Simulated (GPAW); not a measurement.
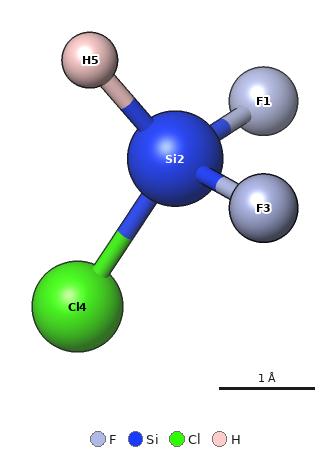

The structure (ball-and-stick view, seen at an oblique angle; atoms are numbered from 1 in the order of the input). Bond lengths as drawn: Cl–Si 2.02 Å, F–Si 1.58 Å and H–Si 1.46 Å.

## Run report: SiHClF2, excited-state calculation

System: SiHClF2.
Method: DELTA-SCF (PBE)/real-space grid, UKS, scalar-relativistic datasets (GPAW 26.7.0).

The geometry comes from this level: PBE0-D4/def2-TZVP.

Input file (molecule.py)
```python
from ase.io import read
from gpaw import GPAW
from gpaw.directmin.tools import excite
from gpaw.mom import prepare_mom_calculation
from gpaw.utilities.adjust_cell import adjust_cell

# Set up the molecule
atoms = read('molecule.xyz')
adjust_cell(atoms, 5.0, h=0.22)

# GPAW settings
calculator = GPAW(mode='fd',
                  h=0.22,
                  xc='PBE',
                  spinpol=True,
                  nbands=17,
                  maxiter=100,
                  symmetry='off',
                  occupations={'name': 'fixed-uniform'},
                  txt='-')
atoms.calc = calculator
e0 = atoms.get_potential_energy()
calculator.write('gs.gpw', mode='all')

# Excited determinants
gaps = {}
for name, spins in [('mixed', (0, 0)), ('triplet', (0, 1))]:
    calculator = GPAW('gs.gpw', txt=f'{name}.txt')
    atoms = calculator.get_atoms()
    f_sn = excite(calculator, 0, 1, spin=spins)
    prepare_mom_calculation(calculator, atoms, f_sn)
    gaps[name] = atoms.get_potential_energy() - e0
    print(f'{name:8} {gaps[name]:.3f} eV')
singlet = 2 * gaps['mixed'] - gaps['triplet']
print(f'Spin-purified singlet: {singlet:.3f} eV')
```

File molecule.xyz
```
5

F     -0.339600    -0.621400     1.420100
Si     0.095900    -0.000200     0.037800
F     -0.033500     1.566800     0.156500
Cl    -1.157500    -0.656000    -1.401500
H      1.484600    -0.363000    -0.254200
```

Command:
```bash
OMP_NUM_THREADS=1 python molecule.py
```

Log
```
__  _  _
 | _ |_)|_||  |
 |__||  | ||/\| - 26.7.0

units:  Angstrom and eV
cores:  1
OpenMP: False

Versions:
  Python: 3.12.14
  ASE:    3.29.0
  Numpy:  2.5.5
  Scipy:  1.18.1
  Libxc:  7.0.0

        _gpaw.cpython-312-aarch64-linux-gnu.so

Input parameters:
  mode=FD(),
  h=0.22,
  maxiter=100,
  nbands=17,
  occupations=Occupations(name='fixed-uniform'),
  spinpol=True,
  symmetry=Symmetry(point_group=False, time_reversal=False),
  xc=XC(name='PBE')

Diagonalizing LCAO Hamiltonian
Converting LCAO to fd mode
         .-------------------------------.
        /|                               |
       / |                               |
      /  |                               |
     /   |                               |
    /    |                               |
   /     |                               |
  /      |                               |
 *       |                               |
 |       |                               |
 |       |                               |
 |       |         F F                   |
 |       |           Si                  |
 |       |              H                |
 |       |       Cl                      |
 |       |                               |
 |       .-------------------------------.
 |      /                               /
 |     /                               /
 |    /                               /
 |   /                               /
 |  /                               /
 | /                               /
 |/                               /
 *-------------------------------*

Atoms  # Å, Bohr magnetons
|   | symbol |        x |        y |        z |    initial magnetic moments |
|---|--------|----------|----------|----------|-----------------------------|
| 0 |      F | 6.096850 | 5.083200 | 8.010800 | ( 0.0000,  0.0000,  0.0000) |
| 1 |     Si | 6.532350 | 5.704400 | 6.628500 | ( 0.0000,  0.0000,  0.0000) |
| 2 |      F | 6.402950 | 7.271400 | 6.747200 | ( 0.0000,  0.0000,  0.0000) |
| 3 |     Cl | 5.278950 | 5.048600 | 5.189200 | ( 0.0000,  0.0000,  0.0000) |
| 4 |      H | 7.921050 | 5.341600 | 6.336500 | ( 0.0000,  0.0000,  0.0000) |

Unit cell  # Å
| periodic |         x |         y |         z |   lengths |    angles |
|----------|-----------|-----------|-----------|-----------|-----------|
|       no | 13.200000 |  0.000000 |  0.000000 | 13.200000 | 90.000000 |
|       no |  0.000000 | 12.320000 |  0.000000 | 12.320000 | 90.000000 |
|       no |  0.000000 |  0.000000 | 13.200000 | 13.200000 | 90.000000 |

Number of symmetries: 1
Symmetry operations  # r_c * U_cc + t_c -> r_c
|   | kind |            matrix            |
|---|------|------------------------------|
| 0 |  E   |  1, 0, 0,  0, 1, 0,  0, 0, 1 |

BZ-sampling:
  Number of BZ points: 1
  Number of IBZ points: 1

  Monkhorst-Pack size: [1, 1, 1]
  Monkhorst-Pack shift: [0, 0, 0]

K-points  # in reciprocal-cell coordinates
|   |                                coordinates |     weight |
|---|--------------------------------------------|------------|
| 0 | (  0.00000000,   0.00000000,   0.00000000) | 1.00000000 |

Uniform wave function grid shape: (np.int64(59), np.int64(55), np.int64(59))
Spin-components: 2 (collinear spins)
Bands:           17
Projectors:      23
Spin-degeneracy: 1
Datatype:        float64

  Storage: CPU
  Wave functions: 52_075_760 bytes (52_075_760 per core)

Parallelization:
  kpt:    1
  domain: 1
  band:   1

Density:
  Valence electrons: 26.0
  Components: 2
  Grid points: [60 56 60]
  Charge: 0.0  # |e|

Potential:
  Grid points: [60 56 60]

species:
  F:
    name:    Fluorine
    Z:       9.0
    valence: 7
    core:    2
    charge:  0.0  # [|e|]
    file:    F.PBE.gz
    compensation charges:
      type: gauss
      rc: 0.20  # [Å]
      lmax: 2
    cutoffs:
      filter: 1.14  # [Å]
      core: 0.74  # [Å]
    projectors
    | kind |    occ | energy [eV] | rcut [Å] |
    |------|--------|-------------|----------|
    |   2s |  2.000 |     -29.898 |    0.635 |
    |   2p |  5.000 |     -11.110 |    0.635 |
    |    s |        |      -2.687 |    0.635 |
    |    p |        |      16.102 |    0.635 |
    |    d |        |       0.000 |    0.635 |

    Using partial waves for F as LCAO basis

  Si:
    name:    Silicon
    Z:       14.0
    valence: 4
    core:    10
    charge:  0.0  # [|e|]
    file:    Si.PBE.gz
    compensation charges:
      type: gauss
      rc: 0.33  # [Å]
      lmax: 2
    cutoffs:
      filter: 1.86  # [Å]
      core: 2.06  # [Å]
    projectors
    | kind |    occ | energy [eV] | rcut [Å] |
    |------|--------|-------------|----------|
    |   3s |  2.000 |     -10.812 |    1.058 |
    |   3p |  2.000 |      -4.081 |    1.058 |
    |    s |        |      16.399 |    1.058 |
    |    p |        |      23.130 |    1.058 |
    |    d |        |       0.000 |    1.058 |

    Using partial waves for Si as LCAO basis

  Cl:
    name:    Chlorine
    Z:       17.0
    valence: 7
    core:    10
    charge:  0.0  # [|e|]
    file:    Cl.PBE.gz
    compensation charges:
      type: gauss
      rc: 0.25  # [Å]
      lmax: 2
    cutoffs:
      filter: 1.40  # [Å]
      core: 1.49  # [Å]
    projectors
    | kind |    occ | energy [eV] | rcut [Å] |
    |------|--------|-------------|----------|
    |   3s |  2.000 |     -20.689 |    0.794 |
    |   3p |  5.000 |      -8.594 |    0.794 |
    |    s |        |       6.523 |    0.794 |
    |    p |        |      18.617 |    0.794 |
    |    d |        |       0.000 |    0.794 |

    Using partial waves for Cl as LCAO basis

  H:
    name:    Hydrogen
    Z:       1.0
    valence: 1
    core:    0
    charge:  0.0  # [|e|]
    file:    H.PBE.gz
    compensation charges:
      type: gauss
      rc: 0.15  # [Å]
      lmax: 2
    cutoffs:
      filter: 0.85  # [Å]
      core: 0.53  # [Å]
    projectors
    | kind |    occ | energy [eV] | rcut [Å] |
    |------|--------|-------------|----------|
    |   1s |  1.000 |      -6.494 |    0.476 |
    |    s |        |      20.717 |    0.476 |
    |    p |        |       0.000 |    0.476 |

    Using partial waves for H as LCAO basis

Reference energy: -25881.945379  # eV

eigensolver:
  PPCG
  Converge bands: occupied
  niter=2

density mixing:
  MSR1-Mixer
  Pratt-step length: 0.05
  Maximum mixing coefficient: 0.75
  Old densities: 10
  SVD Regularization: 0.005
  Good broyden scale: 1.0
  Trust region scale: 1.0
  Backstep threshold: 4.0
  History deletion threshold: 6.0
  Fourier metric: weight=20.0, sigma=0.015

occupation numbers:
  Fixed-uniform occupations:
  [[1. 1. 1. 1. 1. 1. 1. 1. 1. 1. 1. 1. 1. 0. 0. 0. 0.]
   [1. 1. 1. 1. 1. 1. 1. 1. 1. 1. 1. 1. 1. 0. 0. 0. 0.]]

FastPoissonSolver using
    Stencil: 6*3+1=19 point O(h^6) finite-difference Laplacian
    FFT axes: []
    FST axes: [np.int64(1), np.int64(0), np.int64(2)]

xc functional:
  name: PBE with 2 nearest neighbor stencil
interpolation: tri-quintic # 5. degree polynomial

Initialization done in: 1.861 s

convergence criteria:
- Maximum [total energy] change in last 3 cyles: 0.0005 eV / valence electron
- Maximum integral of absolute [dens]ity change: 0.0001 electrons / valence electron
- Maximum integral of absolute [eigenst]ate change: 4e-08 eV^2 / valence electron
maximum number of iterations: 100

SCF iterations
|iter     |     time |      energy | eigst |  dens |  magmom |
|---------|----------|-------------|-------|-------|---------|
|iter:   1| 00:00:03 |  -25.426670 | +0.91 |       |  +0.0000|
|iter:   2| 00:00:05 |  -25.223854 | -0.19 | -0.93 |  -0.0000|
|iter:   3| 00:00:07 |  -24.149157 | +0.07 | -0.97 |  +0.0000|
|iter:   4| 00:00:09 |  -24.139014 | -0.84 | -1.45 |  -0.0000|
|iter:   5| 00:00:11 |  -24.142481c| -1.62 | -1.82 |  +0.0000|
|iter:   6| 00:00:14 |  -24.143427c| -2.40 | -2.33 |  +0.0000|
|iter:   7| 00:00:16 |  -24.143579c| -3.29 | -2.84 |  +0.0000|
|iter:   8| 00:00:18 |  -24.143601c| -4.10 | -3.34 |  +0.0000|
|iter:   9| 00:00:20 |  -24.143603c| -4.85 | -3.97 |  +0.0000|
|iter:  10| 00:00:22 |  -24.143604c| -5.52 | -4.25c|  -0.0000|
|iter:  11| 00:00:24 |  -24.143604c| -6.15 | -4.68c|  -0.0000|
|iter:  12| 00:00:26 |  -24.143604c| -6.82 | -5.10c|  -0.0000|
|iter:  13| 00:00:29 |  -24.143604c| -7.42c| -5.60c|  -0.0000|

Converged in 13 steps
SCF loop duration: 26.727 s (2.056 s/step)
Energy contributions relative to reference atoms: (reference = -25881.945379)

Energy contributions:
  Kinetic:          32.654780
  Coulomb:         -34.449086
  Zero:              1.417321
  External:          0.000000
  Xc:              -23.766619
  Entropy:           0.000000
  Spinorbit:         0.000000
  ----------------------------
  Free energy:     -24.143604
  Extrapolated:    -24.143604

dipole moment: (0.184339, -0.088886, -0.109017)  # |e|*Ang

Total magnetic moment: (0.000000, 0.000000, -0.000000)

Local magnetic moments
|        x |        y |         z |
|----------|----------|-----------|
| 0.000000 | 0.000000 | -0.000000 |  # F    0
| 0.000000 | 0.000000 | -0.000000 |  # Si   1
| 0.000000 | 0.000000 |  0.000000 |  # F    2
| 0.000000 | 0.000000 | -0.000000 |  # Cl   3
| 0.000000 | 0.000000 | -0.000000 |  # H    4

Fermi level: -4.593
Eigenvalues  # (at kpt = [0.000, 0.000, 0.000])
| band index |      eig [eV] | occ [0-1] |      eig [eV] | occ [0-1] |
|------------|---------------|-----------|---------------|-----------|
|          0 |       -30.712 |     1.000 |       -30.712 |     1.000 |
|        ... |               |           |               |           |
|          5 |       -12.103 |     1.000 |       -12.103 |     1.000 |
|          6 |       -11.939 |     1.000 |       -11.939 |     1.000 |
|          7 |       -10.908 |     1.000 |       -10.908 |     1.000 |
|          8 |       -10.757 |     1.000 |       -10.757 |     1.000 |
|          9 |       -10.575 |     1.000 |       -10.575 |     1.000 |
|         10 |        -9.399 |     1.000 |        -9.399 |     1.000 |
|         11 |        -8.650 |     1.000 |        -8.650 |     1.000 |
|         12 |        -8.587 |     1.000 |        -8.587 |     1.000 |
|         13 |        -0.599 |     0.000 |        -0.599 |     0.000 |
|         14 |        -0.580 |     0.000 |        -0.580 |     0.000 |
|         15 |        -0.471 |     0.000 |        -0.471 |     0.000 |
|         16 |        -0.054 |     0.000 |        -0.054 |     0.000 |

Gap: 7.988 eV
Transition (v -> c):
  (s=1, k=0, n=12, [0.00, 0.00, 0.00]) -> (s=1, k=0, n=13, [0.00, 0.00, 0.00])
No difference between direct/indirect transitions
vacuum-level: 0.000  # V
# Writing to gs.gpw (mode='all')

timing:  # [seconds]
  Total: 29.429  # ━━━━━━━━━━━━━━━━━━━━━━━━━━━━━━━━━━━━━━━━━━━━━━━━━━━━━━━━━━
  Init:   1.860  # ━━━╸
  SCF:   26.727  # ━━━━━━━━━━━━━━━━━━━━━━━━━━━━━━━━━━━━━━━━━━━━━━━━━━━━╸

Max RSS: 887.352  # MiB
mixed    8.069 eV
triplet  7.861 eV
Spin-purified singlet: 8.278 eV
```

File mixed.txt
```
Reading from gs.gpw
Read dipole, energy, free_energy, magmom, magmoms, non_collinear_magmom, non_collinear_magmoms
  __  _  _
 | _ |_)|_||  |
 |__||  | ||/\| - 26.7.0

units:  Angstrom and eV
cores:  1
OpenMP: False

Versions:
  Python: 3.12.14
  ASE:    3.29.0
  Numpy:  2.5.5
  Scipy:  1.18.1
  Libxc:  7.0.0

        _gpaw.cpython-312-aarch64-linux-gnu.so

Input parameters:
  mode=FD(),
  h=0.22,
  maxiter=100,
  nbands=17,
  occupations=Occupations(name='fixed-uniform'),
  parallel={},
  spinpol=True,
  symmetry=Symmetry(point_group=False, time_reversal=False),
  xc=XC(name='PBE')
Excited-state calculation with Maximum Overlap Method
  Gaussian smearing of holes and excited electrons: off

Initialization done in: 0.000 s

convergence criteria:
- Maximum [total energy] change in last 3 cyles: 0.0005 eV / valence electron
- Maximum integral of absolute [dens]ity change: 0.0001 electrons / valence electron
- Maximum integral of absolute [eigenst]ate change: 4e-08 eV^2 / valence electron
maximum number of iterations: 100

SCF iterations
|iter     |     time |      energy | eigst |  dens |  magmom |
|---------|----------|-------------|-------|-------|---------|
|iter:   1| 00:00:01 |  -16.136969 | -7.66c|       |  +0.0000|
|iter:   2| 00:00:03 |  -16.076273 | -2.42 | -0.93 |  +0.0000|
|iter:   3| 00:00:05 |  -15.949989 | -0.80 | -0.96 |  -0.0000|
|iter:   4| 00:00:07 |  -15.970502 | -1.16 | -1.07 |  -0.0000|
|iter:   5| 00:00:09 |  -16.003789 | -1.86 | -1.23 |  -0.0000|
|iter:   6| 00:00:12 |  -16.075187 | -1.44 | -1.37 |  -0.0000|
|iter:   7| 00:00:14 |  -16.063162 | -1.73 | -1.44 |  -0.0000|
|iter:   8| 00:00:16 |  -16.067993c| -2.43 | -1.82 |  +0.0000|
|iter:   9| 00:00:18 |  -16.072454c| -2.40 | -2.02 |  +0.0000|
|iter:  10| 00:00:20 |  -16.073052c| -2.89 | -2.38 |  +0.0000|
|iter:  11| 00:00:22 |  -16.073518c| -3.30 | -2.53 |  +0.0000|
|iter:  12| 00:00:25 |  -16.073747c| -3.11 | -2.68 |  -0.0000|
|iter:  13| 00:00:27 |  -16.073862c| -3.58 | -2.81 |  +0.0000|
|iter:  14| 00:00:29 |  -16.073949c| -3.83 | -2.97 |  +0.0000|
|iter:  15| 00:00:31 |  -16.074096c| -3.23 | -3.02 |  +0.0000|
|iter:  16| 00:00:33 |  -16.074256c| -2.92 | -2.95 |  +0.0000|
|iter:  17| 00:00:36 |  -16.074310c| -3.70 | -3.14 |  +0.0000|
|iter:  18| 00:00:38 |  -16.074339c| -3.80 | -3.40 |  +0.0000|
|iter:  19| 00:00:40 |  -16.074357c| -3.88 | -3.47 |  +0.0000|
|iter:  20| 00:00:42 |  -16.074364c| -4.78 | -3.55 |  -0.0000|
|iter:  21| 00:00:44 |  -16.074368c| -4.64 | -3.82 |  +0.0000|
|iter:  22| 00:00:47 |  -16.074371c| -4.51 | -3.89 |  +0.0000|
|iter:  23| 00:00:49 |  -16.074372c| -4.97 | -3.80 |  +0.0000|
|iter:  24| 00:00:51 |  -16.074373c| -5.76 | -3.81 |  -0.0000|
|iter:  25| 00:00:53 |  -16.074373c| -5.73 | -3.85 |  -0.0000|
|iter:  26| 00:00:55 |  -16.074374c| -6.01 | -4.14c|  -0.0000|
|iter:  27| 00:00:58 |  -16.074374c| -6.18 | -4.58c|  -0.0000|
|iter:  28| 00:01:00 |  -16.074374c| -6.09 | -4.74c|  +0.0000|
|iter:  29| 00:01:02 |  -16.074374c| -6.14 | -4.76c|  -0.0000|
|iter:  30| 00:01:04 |  -16.074374c| -6.35 | -4.80c|  -0.0000|
|iter:  31| 00:01:06 |  -16.074374c| -6.90 | -5.08c|  -0.0000|
|iter:  32| 00:01:09 |  -16.074374c| -6.89 | -5.19c|  -0.0000|
|iter:  33| 00:01:11 |  -16.074374c| -6.87 | -5.32c|  +0.0000|
|iter:  34| 00:01:13 |  -16.074374c| -7.50c| -5.49c|  -0.0000|

Converged in 34 steps
SCF loop duration: 72.428 s (2.130 s/step)
Energy contributions relative to reference atoms: (reference = -25881.945379)

Energy contributions:
  Kinetic:          40.351605
  Coulomb:         -36.487940
  Zero:              1.422190
  External:          0.000000
  Xc:              -21.360229
  Entropy:           0.000000
  Spinorbit:         0.000000
  ----------------------------
  Free energy:     -16.074374
  Extrapolated:    -16.074374

dipole moment: (-0.015000, -0.076319, -0.110332)  # |e|*Ang

Total magnetic moment: (0.000000, 0.000000, -0.000000)

Local magnetic moments
|        x |        y |         z |
|----------|----------|-----------|
| 0.000000 | 0.000000 | -0.018266 |  # F    0
| 0.000000 | 0.000000 |  0.130044 |  # Si   1
| 0.000000 | 0.000000 | -0.016207 |  # F    2
| 0.000000 | 0.000000 | -0.183110 |  # Cl   3
| 0.000000 | 0.000000 | -0.084755 |  # H    4

Fermi level: inf
Eigenvalues  # (at kpt = [0.000, 0.000, 0.000])
| band index |      eig [eV] | occ [0-1] |      eig [eV] | occ [0-1] |
|------------|---------------|-----------|---------------|-----------|
|          0 |       -31.214 |     1.000 |       -31.248 |     1.000 |
|        ... |               |           |               |           |
|          9 |       -11.086 |     1.000 |       -11.096 |     1.000 |
|         10 |       -10.269 |     1.000 |       -10.776 |     1.000 |
|         11 |        -9.927 |     1.000 |       -10.463 |     1.000 |
|         12 |        -9.658 |     0.000 |       -10.024 |     1.000 |
|         13 |        -1.628 |     1.000 |        -1.100 |     0.000 |
|         14 |        -1.330 |     0.000 |        -0.958 |     0.000 |
|         15 |        -1.119 |     0.000 |        -0.773 |     0.000 |
|         16 |        -0.656 |     0.000 |        -0.362 |     0.000 |

Could not find a gap
vacuum-level: 0.000  # V
```

Results in brief

| quantity | value |
| --- | --- |
| outcome | converged |
| hardware | 1 thread of Arm Neoverse V1, 24 GiB of memory available, shared host |
| wall time | 2.7 min |
| peak memory | 1.2 GiB |

Notes

On so coarse a grid the energy depends on the position of the molecule, which gives spurious forces.
